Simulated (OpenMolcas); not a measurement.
Ce³⁺ complex: multiconfigurational calculation

System: Ce³⁺ with 6 ligands (O; octahedron, 2.395 Å), embedded in CaO by model potentials and point charges, whose field is part of the energies.
Method: state-averaged CASSCF, active space 1 electron in the shell 4f, basis ANO-RCC-VDZP on the metal and ANO-RCC-VDZP on the ligands, DKH2 scalar Hamiltonian, spin-orbit coupling by RASSI with atomic mean-field integrals (OpenMolcas).

### Input
```
&GATEWAY
Basis set
Ce.ANO-RCC-VDZP.
Ce1 0.0 0.0 0.0 Angstrom
End of basis
Basis set
O.ANO-RCC-VDZP.
L1 2.395000 0.000000 0.000000 Angstrom
L2 0.000000 2.395000 0.000000 Angstrom
L3 0.000000 0.000000 2.395000 Angstrom
End of basis
Basis set
Ca.EMB-AIMP.Pascual.13s7p.1s1p.ECP.CaO.
PseudoCharge
* 3 symmetry-unique lattice sites within 7.6 angstrom
End of basis
Basis set
Ca.EMB-AIMP.Pascual.0s.0s.ECP.CaO.
PseudoCharge
* 24 symmetry-unique lattice sites within 7.6 angstrom
End of basis
Basis set
O.EMB-AIMP.Pascual.0s.0s.ECP.CaO.
PseudoCharge
* 31 symmetry-unique lattice sites within 7.6 angstrom
End of basis
Symmetry
XYZ
AngMom=0.0 0.0 0.0
AMFI
RICD
XField
1037 Angstrom 0
* Evjen-weighted lattice charges
&SEWARD
&RASSCF
FileOrb=start.orb
Symmetry=2
Spin=2
nActEl=1 0 0
Inactive=30 27
Ras2=0 7
CIRoot=7 7 1
SDav=7
CIMx=300
Iter=150 100
PrWF=0.3
OrbListing=Nothing
MaxOrb=0
LevShft=1.0
>>> COPY $Project.JobIph JOB001
&RASSI
NrOfJobIphs=1 7
1 2 3 4 5 6 7
IphNames
JOB001
EJob
SpinOrbit
DIPRint=1.0
SOCoupling=1000.0
Subsets=2
Property=9
'ANGMOM' 1 'ANGMOM' 2 'ANGMOM' 3 'MLTPL  1' 1 'MLTPL  1' 2 'MLTPL  1' 3
'AMFI' 1 'AMFI' 2 'AMFI' 3
SOProperty=3
'ANGMOM' 1 'ANGMOM' 2 'ANGMOM' 3
```

The file start.orb holds starting orbitals from an earlier step. A driver script formed the levels outside the program, from RASSI's spin-orbit matrix and the active-space energies, averaged over the components of each term or state.

Run as:
```bash
OMP_NUM_THREADS=1 MOLCAS_MEM=2457 MOLCAS_PROJECT=a pymolcas a.inp > a.log  # once for each step of the input, in one work folder
```

### Output (extracts)
```
--- SEWARD ---
Basis set label: CE.ANO-RCC...7S6P4D2F1G.

      Electronic valence basis set:
      ------------------
      Associated Effective Charge  58.000000 au
      Associated Actual Charge     58.000000 au
      Nuclear Model: Point charge

      Shell  nPrim  nBasis  Cartesian Spherical Contaminant
         s      25       7        X
         p      22       6        X
         d      15       4                 X
         f      11       2                 X
         g       4       1                 X
                  Relativistic Douglas-Kroll-Hess integrals:
                    - DKH order of Hamiltonian: 2
                    - DKH order of Properties : 0
                  Atomic mean-field integrals
--- RASSCF ---
Wave function specifications:
      -----------------------------

      Number of closed shell electrons         114
      Number of electrons in active shells       1
      Max number of holes in RAS1 space          0
      Max nr of electrons in RAS3 space          0
      Number of inactive orbitals               57
      Number of active orbitals                  7
      Number of secondary orbitals             112
      Spin quantum number                      0.5
      State symmetry                             2
Orbital specifications:
      -----------------------

      Symmetry species                           1   2
                                                ag  au
      Frozen orbitals                            0   0
      Inactive orbitals                         30  27
      Active orbitals                            0   7
      RAS1 orbitals                              0   0
      RAS2 orbitals                              0   7
      RAS3 orbitals                              0   0
      Secondary orbitals                        60  52
      Deleted orbitals                           0   0
      Number of basis functions                 90  86
      Number of CSFs                             7
      Number of root(s) required                 7
      Iter CI   SX   CI       RASSCF       Energy    max ROT     max BLB   max BLB  Level Ln srch  Step   QN
          iter iter root      energy       change     param      element    value   shift minimum  type update
 Nr of preliminary CI iterations:   1
      Total energies have been shifted. Add                -9000.00 au
        1   1    9    0  -308.74357279    0.00E+00  -7.04E-02   25  67 2 -4.76E-01*  0.78   0.00    SX    NO
        2   1   10    0  -310.37647423   -1.63E+00* -7.20E-02   30  33 1  2.22E-01*  0.54   0.00    SX    NO
        3   1   10    0  -310.69575603   -3.19E-01* -3.15E-02   30  33 1  9.32E-02*  0.61   0.00    SX    NO
        4   1    9    0  -310.74606564   -5.03E-02* -1.70E-02   30  33 1  5.12E-02*  0.64   0.00    SX    NO
        5   1    9    0  -310.75871035   -1.26E-02* -1.60E-02   30  33 1  2.61E-02*  0.65   2.04    LS   YES
        6   1    9    0  -310.76315257   -4.44E-03* -2.10E-03   12  44 2 -6.96E-03*  0.66   1.11    QN   YES
        7   1    8    0  -310.76365248   -5.00E-04* -1.14E-03   15  49 2 -3.11E-03*  0.66   1.36    QN   YES
        8   1    7    0  -310.76375626   -1.04E-04* -3.51E-04   12  31 2  7.57E-04*  0.66   1.17    QN   YES
        9   1    7    0  -310.76376452   -8.26E-06*  1.88E-04   12  31 2  3.42E-04*  0.66   1.35    QN   YES
       10   1    6    0  -310.76376599   -1.47E-06*  7.73E-05   12  31 2  1.29E-04*  0.66   1.28    QN   YES
       11   1    6    0  -310.76376616   -1.71E-07*  1.16E-04   27  31 2  5.03E-05   0.66   2.50    LS   YES
       12   1    6    0  -310.76376599    1.76E-07*  6.64E-05   12  44 2 -1.39E-04*  0.66   0.18    LS   YES
       13   1    6    0  -310.76376616   -1.73E-07*  2.44E-05   12  44 2 -5.87E-05   0.66   1.26    QN   YES
       14   1    5    0  -310.76376618   -2.04E-08*  3.65E-05   27  31 2  1.90E-05   0.66   2.50    LS   YES
       15   1    6    0  -310.76376614    3.75E-08*  2.21E-05   10  46 1  5.44E-05   0.66   0.14    LS   YES
       16   1    5    0  -310.76376618   -3.58E-08*  1.74E-05   12  31 2  2.80E-05   0.66   1.25    QN   YES
       17   1    4    0  -310.76376618   -2.79E-09   2.61E-05   27  31 2  1.02E-05   0.66   2.50    LS   YES
      Convergence after 17 iterations
       18   1    4    0  -310.76376617    6.50E-09   2.61E-05   12  44 2 -2.29E-05   0.66   2.50    LS   YES
      Natural orbitals and occupation numbers for root  1
      sym 2:   0.000000   1.000000  -0.000000  -0.000000  -0.000000   0.000000   0.000000
      Natural orbitals and occupation numbers for root  2
      sym 2:  -0.000000  -0.000000   0.000000   0.000000   1.000000   0.000000  -0.000000
      Natural orbitals and occupation numbers for root  3
      sym 2:   0.000000   1.000000   0.000000   0.000000   0.000000   0.000000  -0.000000
::    RASSCF root number  1 Total energy:  -9310.77161823
::    RASSCF root number  2 Total energy:  -9310.76647544
::    RASSCF root number  3 Total energy:  -9310.76647544
::    RASSCF root number  4 Total energy:  -9310.76647544
::    RASSCF root number  5 Total energy:  -9310.75843956
::    RASSCF root number  6 Total energy:  -9310.75843956
::    RASSCF root number  7 Total energy:  -9310.75843956
--- RASSI ---
SPIN-FREE ENERGIES:
  (Shifted by EMIN (a.u.) =      -9310.7716182272)

 SF State       Relative EMIN(au)   Rel lowest level(eV)    D:o, cm**(-1)

     1             0.0000000000        0.0000000000              0.0000
     2             0.0051427908        0.1399424670           1128.7121
     3             0.0051427908        0.1399424670           1128.7121
     4             0.0051427908        0.1399424670           1128.7121
     5             0.0131786674        0.3586098080           2892.3832
     6             0.0131786674        0.3586098080           2892.3832
     7             0.0131786674        0.3586098080           2892.3832
     Dipole printing threshold changed to   1.00000000E+00
Eigenvalues of complex Hamiltonian:
   -----------------------------------
  (Shifted by EMIN (a.u.) =      -9310.7716182272)

 SO State       Relative EMIN(au)   Rel lowest level(eV)    D:o, cm**(-1)

     1            -0.0036839393        0.0000000000              0.0000
     2            -0.0036839393        0.0000000000              0.0000
     3             0.0027570654        0.1752686658           1413.6371
     4             0.0027570654        0.1752686658           1413.6371
     5             0.0027570655        0.1752686681           1413.6371
     6             0.0027570655        0.1752686681           1413.6371
     7             0.0073195547        0.2994203247           2414.9878
     8             0.0073195547        0.2994203247           2414.9878
     9             0.0141457211        0.4851697760           3913.1581
    10             0.0141457211        0.4851697760           3913.1581
    11             0.0141457212        0.4851697787           3913.1582
    12             0.0141457212        0.4851697787           3913.1582
    13             0.0175231859        0.5770752745           4654.4260
    14             0.0175231859        0.5770752745           4654.4260
Weights of the five most important spin-orbit-free states for each spin-orbit state.

 SO State  Total energy (au)           Spin-free states, spin, and weights
 -------------------------------------------------------------------------------------------------------
    1        -0.003684       1 0.5  0.6652    3 0.5  0.1116    2 0.5  0.1116    4 0.5  0.1116    6 0.5  0.0000
    2        -0.003684       1 0.5  0.6652    3 0.5  0.1116    2 0.5  0.1116    4 0.5  0.1116    6 0.5  0.0000
    3         0.002757       4 0.5  0.4813    5 0.5  0.1464    2 0.5  0.1450    6 0.5  0.1286    3 0.5  0.0980
    4         0.002757       4 0.5  0.4813    5 0.5  0.1464    2 0.5  0.1450    6 0.5  0.1286    3 0.5  0.0980
    5         0.002757       3 0.5  0.3849    2 0.5  0.3379    7 0.5  0.1832    6 0.5  0.0551    5 0.5  0.0373
    6         0.002757       3 0.5  0.3849    2 0.5  0.3379    7 0.5  0.1832    6 0.5  0.0552    5 0.5  0.0373
    7         0.007320       1 0.5  0.3348    4 0.5  0.2217    2 0.5  0.2217    3 0.5  0.2217    6 0.5  0.0000
    8         0.007320       1 0.5  0.3348    4 0.5  0.2217    2 0.5  0.2217    3 0.5  0.2217    6 0.5  0.0000
    9         0.014146       7 0.5  0.4813    3 0.5  0.1466    6 0.5  0.1453    2 0.5  0.1284    5 0.5  0.0977
   10         0.014146       7 0.5  0.4813    3 0.5  0.1466    6 0.5  0.1453    2 0.5  0.1284    5 0.5  0.0977
   11         0.014146       5 0.5  0.3851    6 0.5  0.3376    4 0.5  0.1831    2 0.5  0.0553    3 0.5  0.0372
   12         0.014146       5 0.5  0.3851    6 0.5  0.3376    4 0.5  0.1831    2 0.5  0.0553    3 0.5  0.0372
```

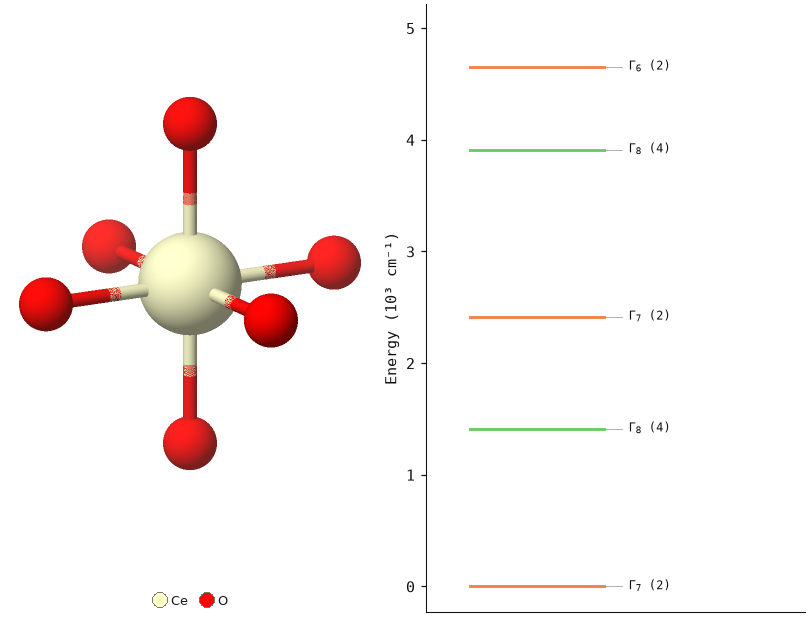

*Ce³⁺ (4f) as a dopant in CaO, a cluster with its 6 nearest O²⁻ at 2.395 Å (octahedron) embedded in model potentials and point charges; the geometry was set, not optimised, and its levels. Labels give the representation in O, Td, D4 or D3 as the site allows (double group for half-integer spin) where it could be assigned and, in brackets, the degeneracy; spin-free states, where drawn, share the zero of the spin-orbit levels.*

The ground level is Γ₇, a Kramers doublet, 100 % from states of spin multiplicity 2, effective J = 2.59, with |mJ| = 3/2 the largest share (80 %). Its principal g values are 0.84, 0.84 and 0.84, isotropic. The next level lies at 1,410 cm⁻¹ (Γ₈). The lowest J multiplet spreads over 1,410 cm⁻¹. The active orbitals hold 98 to 100 % metal character (Löwdin), and the Mulliken charge of the metal is +2.22.

### Results in brief

| quantity | value |
| --- | --- |
| outcome | converged |
| energy of the lowest spin-free term | −9310.77162 hartree |
| energy of the lowest spin-orbit level | −9310.77530 hartree |
| largest spread among components of a term | 0.0 cm⁻¹ |
| hardware | 1 thread of Arm Neoverse V1, 24 GiB of memory available, shared host |
| wall time | 22 s |
| peak memory | 0.6 GiB |

### Notes

Caveats: the geometry is set by hand, with no relaxation.
